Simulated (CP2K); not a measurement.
**O2F (SMILES [O]OF): PM6**

Aim: the energy change on altering one bond length of O2F at PM6, from 2 runs. 

The results are computed with CP2K 2026.2.

6 further runs of the same task are left out: 6 that didn't finish.

## Step 1: The structure to begin with

O2F: 3 atoms, total charge 0, spin state doublet. SMILES: `[O]OF`. The coordinates come from a PBE0-D4/def2-TZVP relaxation.

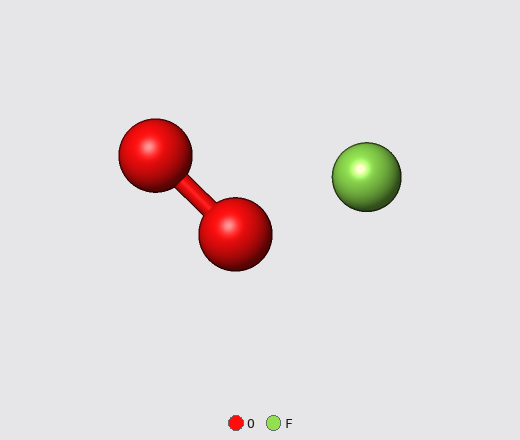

The structure, seen from a chosen angle (oxygen red, fluorine green).

## Step 2: The energy at PM6

molecule.inp reads:

```
&global
  project molecule
  run_type ENERGY
  print_level MEDIUM
&end
&force_eval
  method QS
  &dft
    multiplicity 2
    uks T
    &qs
      method PM6
      eps_default 1.0E-10
      &se
        &coulomb
          cutoff [angstrom] 50
          rc_range [angstrom] 0
        &end
        &exchange
          cutoff [angstrom] 50
          rc_range [angstrom] 0
        &end
      &end
    &end
    &poisson
      periodic NONE
      poisson_solver ANALYTIC
    &end
    &scf
      scf_guess ATOMIC
      eps_scf 1.0E-07
      max_scf 100
      added_mos 2
      &diagonalization
        algorithm STANDARD
      &end
      &mixing
        method DIRECT_P_MIXING
        alpha 0.4
      &end
    &end
    &print
      &moments
        periodic F
        reference COM
        max_moment 1
      &end
      &mo ON
        energies T
        occupation_numbers T
        ndigits 6
        &each
          qs_scf 0
        &end
        add_last NUMERIC
      &end
      &hirshfeld OFF
      &end
    &end
  &end
  &subsys
    &cell
      abc 12 10.8 11.1
      periodic NONE
    &end
    &coord
      O      7.000025     5.003345     6.096200
      O      6.199895     5.796655     5.741890
      F      4.999975     5.096355     5.003800
    &end
  &end
&end
```

Launch:

```
$ OMP_NUM_THREADS=1 cp2k.psmp -i molecule.inp -o molecule.out
```

Log:

```text
CP2K| version string:                                       CP2K version 2026.2
 CP2K| Input file name                                              molecule.inp

 GLOBAL| Basis set file name                                           BASIS_SET
 GLOBAL| Potential file name                                           POTENTIAL
 GLOBAL| Coordinate file name                                      __STD_INPUT__
 GLOBAL| Method name                                                        CP2K
 GLOBAL| Project name                                                   molecule
 GLOBAL| Run type                                                         ENERGY
 GLOBAL| FFT library                                                       FFTW3
 GLOBAL| Diagonalization library                                       ScaLAPACK
 GLOBAL| Global print level                                               MEDIUM
 GLOBAL| Total number of message passing processes                             1
 GLOBAL| Number of threads for this process                                    1
 GLOBAL| CPU model name                                                  UNKNOWN

 CELL| Volume [angstrom^3]:                                          1438.560000
 CELL| Vector a [angstrom]:      12.000     0.000     0.000   |a| =    12.000000
 CELL| Vector b [angstrom]:       0.000    10.800     0.000   |b| =    10.800000
 CELL| Vector c [angstrom]:       0.000     0.000    11.100   |c| =    11.100000
 CELL| Angle (b,c), alpha [degree]:                                    90.000000
 CELL| Angle (a,c), beta  [degree]:                                    90.000000
 CELL| Angle (a,b), gamma [degree]:                                    90.000000
 CELL| Numerically orthorhombic:                                             YES
 CELL| Periodicity                                                          NONE

 GENERATE|  Preliminary Number of Bonds generated:                             0
 GENERATE|  Achieved consistency in connectivity generation.

                                   2008 - 2015

 SEMIEMPIRICAL|                             Coulomb Integral cutoff/taper values
 SEMIEMPIRICAL| Cutoff [a.u.]                                             94.486
 SEMIEMPIRICAL| Taper  [a.u.]                                             94.486
 SEMIEMPIRICAL| Range  [a.u.]                                              0.000

 SEMIEMPIRICAL|                            Exchange Integral cutoff/taper values
 SEMIEMPIRICAL| Cutoff [a.u.]                                             94.486
 SEMIEMPIRICAL| Taper  [a.u.]                                             94.486
 SEMIEMPIRICAL| Range  [a.u.]                                              0.000

 ATOMIC KIND INFORMATION

  1. Atomic kind: O                                     Number of atoms:       2

     Orbital Basis Set                                             Oxygen_STO-6G

       Number of orbital shell sets:                                           2
       Number of orbital shells:                                               2
       Number of primitive Cartesian functions:                               12
       Number of Cartesian basis functions:                                    4
       Number of spherical basis functions:                                    4
       Norm type:                                                              2

     AE Potential information for                                         Oxygen
       Gaussian exponent of the core charge distribution:               3.753049
       Electronic configuration (s p d ...):                       2   4   0   0

  2. Atomic kind: F                                     Number of atoms:       1

     Orbital Basis Set                                           Fluorine_STO-6G

       Number of orbital shell sets:                                           2
       Number of orbital shells:                                               2
       Number of primitive Cartesian functions:                               12
       Number of Cartesian basis functions:                                    4
       Number of spherical basis functions:                                    4
       Norm type:                                                              2

     AE Potential information for                                       Fluorine
       Gaussian exponent of the core charge distribution:               3.858025
       Electronic configuration (s p d ...):                       2   5   0   0

 MOLECULE KIND INFORMATION

 All atoms are their own molecule, skipping detailed information

 TOTAL NUMBERS AND MAXIMUM NUMBERS

  Total number of            - Atomic kinds:                                   2
                             - Atoms:                                          3
                             - Shell sets:                                     6
                             - Shells:                                         6
                             - Primitive Cartesian functions:                 36
                             - Cartesian basis functions:                     12
                             - Spherical basis functions:                     12

  Maximum angular momentum of the orbital basis functions:                     1

 MODULE QUICKSTEP: ATOMIC COORDINATES IN ANGSTROM

   Atom Kind Element         X             Y             Z       Z(eff)     Mass
      1    1 O     8      7.000025      5.003345      6.096200   6.0000  15.9994
      2    1 O     8      6.199895      5.796655      5.741890   6.0000  15.9994
      3    2 F     9      4.999975      5.096355      5.003800   7.0000  18.9984

 SCF PARAMETERS         Density guess:                                    ATOMIC
                        --------------------------------------------------------
                        max_scf:                                             100
                        max_scf_history:                                       0
                        max_diis:                                              4
                        --------------------------------------------------------
                        eps_scf:                                        1.00E-07
                        eps_scf_history:                                0.00E+00
                        eps_diis:                                       1.00E-01
                        eps_eigval:                                     1.00E-05
                        --------------------------------------------------------
                        level_shift [a.u.]:                             0.000000
                        added MOs                                         2    2
                        --------------------------------------------------------
                        Mixing method:                           DIRECT_P_MIXING
                        --------------------------------------------------------
                        No outer SCF

 PW_GRID| Information for grid number                                          1
 PW_GRID| Cutoff [a.u.]                                                      1.0
 PW_GRID| spherical cutoff:                                                   NO
 PW_GRID|   Bounds   1             -6       5                Points:          12
 PW_GRID|   Bounds   2             -4       4                Points:           9
 PW_GRID|   Bounds   3             -4       4                Points:           9
 PW_GRID| Volume element (a.u.^3)   9.988         Volume (a.u.^3)      9707.8842
 PW_GRID| Grid span                                                    FULLSPACE

 POISSON| Solver                                                        ANALYTIC
 POISSON| Periodicity                                                       NONE

 Extrapolation method: initial_guess

 Spin 1

 Number of electrons:                                                         10
 Number of occupied orbitals:                                                 10
 Number of molecular orbitals:                                                12

 Spin 2

 Number of electrons:                                                          9
 Number of occupied orbitals:                                                  9
 Number of molecular orbitals:                                                11

 Number of orbital functions:                                                 12
 Number of independent orbital functions:                                     12

 SCF WAVEFUNCTION OPTIMIZATION

  Step     Update method      Time    Convergence         Total energy    Change
  ------------------------------------------------------------------------------
     1 P_Mix/Diag. 0.40E+00    0.0     0.42440076       -36.1545669701 -3.62E+01
     2 P_Mix/Diag. 0.40E+00    0.0     0.24902786       -36.9508574915 -7.96E-01
     3 P_Mix/Diag. 0.40E+00    0.0     0.14465804       -37.5186958535 -5.68E-01
     4 P_Mix/Diag. 0.40E+00    0.0     0.08301174       -37.8961593322 -3.77E-01
     5 DIIS/Diag.  0.57E-02    0.0     0.12186338       -38.1379853317 -2.42E-01
     6 P_Mix/Diag. 0.40E+00    0.0     0.00587808       -38.5331833456 -3.95E-01
     7 DIIS/Diag.  0.76E-03    0.0     0.00698958       -38.5332738229 -9.05E-05
     8 DIIS/Diag.  0.17E-02    0.0     0.00299749       -38.5335686330 -2.95E-04
     9 DIIS/Diag.  0.19E-02    0.0     0.00267337       -38.5334648444  1.04E-04
    10 DIIS/Diag.  0.20E-02    0.0     0.00048875       -38.5334853276 -2.05E-05
    11 DIIS/Diag.  0.19E-02    0.0     0.02008551       -38.5334894707 -4.14E-06
    12 DIIS/Diag.  0.10E-02    0.0     0.01274913       -38.5339805714 -4.91E-04
    13 DIIS/Diag.  0.52E-03    0.0     0.00961764       -38.5341601299 -1.80E-04
    14 DIIS/Diag.  0.20E-03    0.0     0.00075106       -38.5342113458 -5.12E-05
    15 DIIS/Diag.  0.46E-04    0.0     0.00058891       -38.5342121610 -8.15E-07
    16 DIIS/Diag.  0.29E-04    0.0     0.00008647       -38.5342123795 -2.18E-07
    17 DIIS/Diag.  0.12E-04    0.0     0.00006305       -38.5342124004 -2.09E-08
    18 DIIS/Diag.  0.30E-05    0.0     0.00000816       -38.5342124061 -5.75E-09
    19 DIIS/Diag.  0.10E-05    0.0     0.00001246       -38.5342124065 -3.50E-10
    20 DIIS/Diag.  0.51E-06    0.0     0.00000329       -38.5342124067 -1.58E-10
    21 DIIS/Diag.  0.35E-06    0.0     0.00000042       -38.5342124067 -8.87E-12
    22 DIIS/Diag.  0.30E-06    0.0     0.00000028       -38.5342124067 -1.19E-12
    23 DIIS/Diag.  0.27E-06    0.0     0.00000069       -38.5342124067 -5.76E-13
    24 DIIS/Diag.  0.28E-06    0.0     0.00000058       -38.5342124067  1.14E-13
    25 DIIS/Diag.  0.24E-06    0.0     0.00000019       -38.5342124067 -8.38E-13
    26 DIIS/Diag.  0.22E-06    0.0     0.00000018       -38.5342124067 -3.69E-13
    27 DIIS/Diag.  0.20E-06    0.0     0.00000016       -38.5342124067 -2.34E-13
    28 DIIS/Diag.  0.19E-06    0.0     0.00000017       -38.5342124067 -1.92E-13
    29 DIIS/Diag.  0.17E-06    0.0     0.00000012       -38.5342124067 -2.27E-13
    30 DIIS/Diag.  0.15E-06    0.0     0.00000011       -38.5342124067 -1.42E-13
    31 DIIS/Diag.  0.14E-06    0.0     0.00000009       -38.5342124067 -1.42E-13

  *** SCF run converged in    31 steps ***

  Core-core repulsion energy [eV]:                            853.80823404426280
  Core Hamiltonian energy [eV]:                             -1739.95579449798174
  Two-electron integral energy [eV]:                         -324.84336990831645
  Electronic energy [eV]:                                   -1902.37747945214005

  Total energy [eV]:                                        -1048.56924540787713

  Atomic reference energy [eV]:                              1048.39661282371208
  Heat of formation [kcal/mol]:                                -3.98100227989862

 MO| ALPHA EIGENVALUES AND OCCUPATION NUMBERS
 MO|
 MO|  Index      Eigenvalue [a.u.]        Eigenvalue [eV]             Occupation
 MO|      1              -1.447172             -39.379562               1.000000
 MO|      2              -1.316147             -35.814175               1.000000
 MO|      3              -1.153146             -31.378710               1.000000
 MO|      4              -0.713434             -19.413525               1.000000
 MO|      5              -0.698353             -19.003154               1.000000
 MO|      6              -0.696158             -18.943419               1.000000
 MO|      7              -0.573687             -15.610817               1.000000
 MO|      8              -0.571491             -15.551064               1.000000
 MO|      9              -0.452926             -12.324746               1.000000
 MO|     10              -0.427537             -11.633884               1.000000
 MO|     11              -0.068636              -1.867685               0.000000
 MO|     12               0.030975               0.842886               0.000000
 MO| Sum:                                                              10.000000
 MO| E(Fermi):           -0.427537 a.u.        -11.633884 eV
 MO| Band gap:            0.358901 a.u.          9.766200 eV

 MO| BETA EIGENVALUES AND OCCUPATION NUMBERS
 MO|
 MO|  Index      Eigenvalue [a.u.]        Eigenvalue [eV]             Occupation
 MO|      1              -1.470245             -40.007396               1.000000
 MO|      2              -1.230056             -33.471519               1.000000
 MO|      3              -1.042482             -28.367382               1.000000
 MO|      4              -0.669566             -18.219809               1.000000
 MO|      5              -0.647057             -17.607322               1.000000
 MO|      6              -0.594205             -16.169130               1.000000
 MO|      7              -0.553129             -15.051412               1.000000
 MO|      8              -0.541975             -14.747896               1.000000
 MO|      9              -0.416455             -11.332305               1.000000
 MO|     10              -0.035897              -0.976817               0.000000
 MO|     11              -0.027481              -0.747785               0.000000
 MO| Sum:                                                               9.000000
 MO| E(Fermi):           -0.416455 a.u.        -11.332305 eV
 MO| Band gap:            0.380557 a.u.         10.355488 eV

 POPULATION ANALYSIS

 # Atom  Element  Kind  Atomic population (alpha,beta)   Net charge  Spin moment
      1     O        1           3.383636     2.654824    -0.038461     0.728812
      2     O        1           3.109201     2.590993     0.299806     0.518208
      3     F        2           3.507163     3.754183    -0.261346    -0.247020
 # Total charge and spin        10.000000     9.000000     0.000000

 SE_DIPOLE| Dipole type                                             non-periodic
 SE_DIPOLE| Moment [a.u.]          -0.52589874      -0.39219713      -0.33281654
 SE_DIPOLE| Moment [Debye]         -1.33670113      -0.99686559      -0.84593519
 SE_DIPOLE| Derivative [a.u.]       0.00000000       0.00000000       0.00000000

 ENERGY| Total FORCE_EVAL ( QS ) energy [hartree]            -38.534212406666541

 MEMORY| Estimated peak process memory [MiB]                                 138

 -------------------------------------------------------------------------------
 ----                             MULTIGRID INFO                            ----
 -------------------------------------------------------------------------------
 total grid count     :           600              cutoff [a.u.]            1.00

 -------------------------------------------------------------------------------
 -                                                                             -
 -                                T I M I N G                                  -
 -                                                                             -
 -------------------------------------------------------------------------------
 SUBROUTINE                       CALLS  ASD         SELF TIME        TOTAL TIME
                                MAXIMUM       AVERAGE  MAXIMUM  AVERAGE  MAXIMUM
 CP2K                                 1  1.0    0.002    0.002    0.052    0.052
 qs_energies                          1  2.0    0.000    0.000    0.047    0.047
 scf_env_do_scf                       1  3.0    0.000    0.000    0.046    0.046
 scf_env_do_scf_inner_loop           31  4.0    0.001    0.001    0.046    0.046
 qs_scf_new_mos                      31  5.0    0.000    0.000    0.034    0.034
 calculate_dm_sparse                 62  6.0    0.000    0.000    0.023    0.023
 cp_dbcsr_plus_fm_fm_t               62  7.0    0.000    0.000    0.023    0.023
 dbcsr_multiply_generic              62  8.0    0.001    0.001    0.017    0.017
 make_m2s                           124  9.0    0.001    0.001    0.010    0.010
 qs_ks_update_qs_env                 31  5.0    0.000    0.000    0.009    0.009
 rebuild_ks_matrix                   31  6.0    0.000    0.000    0.008    0.008
 build_se_fock_matrix                31  7.0    0.000    0.000    0.008    0.008
 build_fock_matrix_coulomb           31  8.0    0.001    0.001    0.007    0.007
 dbcsr_finalize                    1073 10.3    0.002    0.002    0.006    0.006
 copy_fm_to_dbcsr                   124  8.0    0.000    0.000    0.005    0.005
 -------------------------------------------------------------------------------

 -------------------------------------------------------------------------------
```

Wall time 0.24 s (1 thread of Arm Neoverse V2, shared host).

(Continued in part 2 of 2.)
